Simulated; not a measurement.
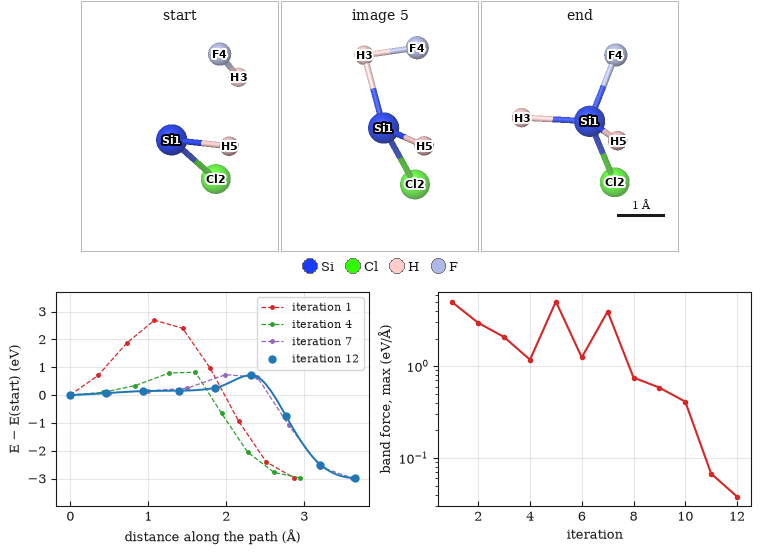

A nudged-elastic-band calculation for SiH2ClF, made up of SiHCl and HF. Images are numbered from 0 (start) to 8 (end). The plot follows the band through its iterations. Style: ball-and-stick. Shown from a free direction.

All numbers below come from an electronic-structure code, RKS CAM-B3LYP-D4/def2-SVP.

The input:
```yaml
crystal:
  periodic: [false, false, false]
  atoms:
    - {symbol: Si, position_ang: [-0.463821, -0.602366, 0.936786]}
    - {symbol: Cl, position_ang: [1.067826, -1.261920, -0.420336]}
    - {symbol: H, position_ang: [-0.124033, 0.492624, -1.236565]}
    - {symbol: F, position_ang: [-0.862980, 0.833141, -0.765930]}
    - {symbol: H, position_ang: [0.383008, 0.538522, 1.485945]}
basis:
  gaussian: {orbitals: def2-SVP}
hamiltonian: {xc: {name: CAM-B3LYP}, dispersion: d4}
neb:
  images: 7
  climbing: true
  max_iterations: 60
  initial_path: idpp
  spring: 2.5
  final_atoms:
    - {symbol: Si, position_ang: [-0.095177, 0.066634, 0.032744]}
    - {symbol: Cl, position_ang: [1.173538, -1.516024, -0.138655]}
    - {symbol: H, position_ang: [-1.398818, -0.302171, -0.550840]}
    - {symbol: F, position_ang: [0.494454, 1.288706, -0.794842]}
    - {symbol: H, position_ang: [-0.173996, 0.462854, 1.451493]}
```

Run as
```bash
dft run in.yaml --threads 2 --pin off --events-out ev --progress --plain --max-ram 4352MiB
```

### Judge this run.

The run is converged, with reservations. The band converged in 12 iterations. The largest component of the band force went from 5 to 0.038 eV/Å. The climbing image converged on the top of the path. Its curvatures weren't checked. The largest force component is 0.18 eV/Å at the start and 0.76 eV/Å at the end; unless such forces sit on atoms held in place, that end is no minimum, and the barrier measured from it can be far off. The first iteration put the highest image at 2.69 eV. Forward barrier 0.72 eV, backward barrier 3.69 eV, with image 5 at the top; the reaction energy is −2.98 eV.

Limits of the set-up: the start holds two separate molecules, 2.3 Å apart at their closest, whose relative position is a soft coordinate.

The run took roughly 2.5 core-minutes on a shared host.
